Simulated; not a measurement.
# Tl2Zn: one candidate structure

Aim: relax Tl2Zn from this start, CaCl2 type (Pnnm, No. 58), and see where it ends.

Program: an electronic-structure code. Level of theory: DFT PBE, scalar-relativistic, plane waves, PAW. These are calculated values, not measurements.

### 1 The starting structure

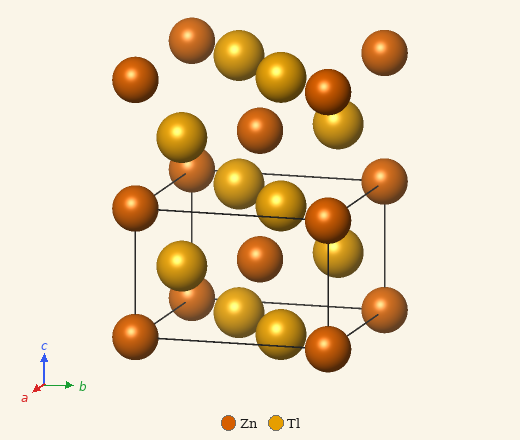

The starting structure, seen slightly off an axis (zinc orange, thallium amber). 1×1×2 cells are drawn. Atoms on the faces are drawn again on the opposite ones.

As a file:

```cif
data_structure
_symmetry_space_group_name_H-M 'P 1'
_symmetry_Int_Tables_number 1
_cell_length_a 6.0314
_cell_length_b 6.2151
_cell_length_c 4.0596
_cell_angle_alpha 90.000
_cell_angle_beta 90.000
_cell_angle_gamma 90.000
_cell_volume 152.18
loop_
_atom_site_label
_atom_site_type_symbol
_atom_site_fract_x
_atom_site_fract_y
_atom_site_fract_z
_atom_site_occupancy
Zn1 Zn 0.50000 0.50000 0.50000 1
Zn2 Zn 0.00000 0.00000 0.00000 1
Tl1 Tl 0.22500 0.82500 0.50000 1
Tl2 Tl 0.72500 0.67500 0.00000 1
Tl3 Tl 0.77500 0.17500 0.50000 1
Tl4 Tl 0.27500 0.32500 0.00000 1
```

### 2 A first look at the start

input.yaml reads:

```yaml
crystal:
  lattice:
    - [6.0314297919, 0.0, 0.0]
    - [0.0, 6.2150790964, 0.0]
    - [0.0, 0.0, 4.0596162061]
  atoms:
    - { symbol: Zn, position: [0.5, 0.5, 0.5] }
    - { symbol: Zn, position: [0.0, 0.0, 0.0] }
    - { symbol: Tl, position: [0.225, 0.825, 0.5] }
    - { symbol: Tl, position: [0.725, 0.675, 0.0] }
    - { symbol: Tl, position: [0.775, 0.175, 0.5] }
    - { symbol: Tl, position: [0.275, 0.325, 0.0] }
basis:
  ecutwfc: 420
kpoints:
  mp_grid: { grid: [4, 4, 4] }
hamiltonian:
  xc: pbe
scf:
  occupations: { method: gaussian, width: 0.1 }
  lower_state_search: "off"
output:
  forces: true
  stress: true
  eigenvalues: true
```

Command:

```console
> dft run input.yaml --threads 1 --pin off --max-ram 2560MiB --backend cpu --events-out ev --progress --plain --runs-dir out
```

What it wrote (excerpt; [...] marks lines left out):

```text
Warning: RAYON_NUM_THREADS=1 ignored (pool sized by the plan → 1); use --threads N
[...]
Pseudopotentials: kind: paw
Pseudopotential: Zn, paw, valence charge 12, recommended cutoff 420 eV (normal), Zn.paw
Pseudopotential: Tl, paw, valence charge 13, recommended cutoff 420 eV (normal), Tl.paw
Functional definition: PBE
[...]
Crystal: 6 atoms, lattice volume = 152.178 Å³
Basis set: ecut = 420 eV, 2961 PW (Γ), exchange–correlation on 90×90×60 points (8 copies of the dense FFT grid, shifted against one another)
Bands: 46, of which v1, the nominal top of the filled ones, is band 38 counted from 1 (37 counted from 0)
Symmetry: 8 space group operations
Space group: Pnnm (ITA 58), of the structure as read, at distance tolerance 5.3e-5 Å
[...]
SCF converged after 8 iterations
Free energy (F): -52412.840638 eV
[...]
E sigma→0 (E₀):  -52412.837453 eV
Entropy (-TS):   -0.006369 eV (-1.061 meV/atom)
Fermi energy:    9.912224 eV
[...]
--- Forces (eV/Å), atoms counted from 1 ---
  atom   1  Zn     0.00000000    -0.00000000     0.00000000
  atom   2  Zn     0.00000000    -0.00000000     0.00000000
  atom   3  Tl     0.26715730     0.05820655     0.00000000
  atom   4  Tl     0.26715730    -0.05820655     0.00000000
  atom   5  Tl    -0.26715730    -0.05820655     0.00000000
  atom   6  Tl    -0.26715730     0.05820655     0.00000000
[...]
--- Stress (GPa, compression-positive) ---
        8.164578      -0.000000      -0.000000
       -0.000000       8.171093      -0.000000
       -0.000000      -0.000000       5.846058
  P = ⅓ Tr σ = 7.3939 GPa (73.939 kbar)
--- Band table (eV; the first three rows and the last of 27) ---
[...]
```

It took 14 s on 1 thread of Arm Neoverse V1, shared host; peak memory 0.45 GiB.

From the probe: pressure 7.4 GPa, largest force 0.27 eV/Å, gap on this mesh none (metal). Stress or forces are large, so a loose relaxation on a coarse mesh comes first.

[end of part 1 of 3]
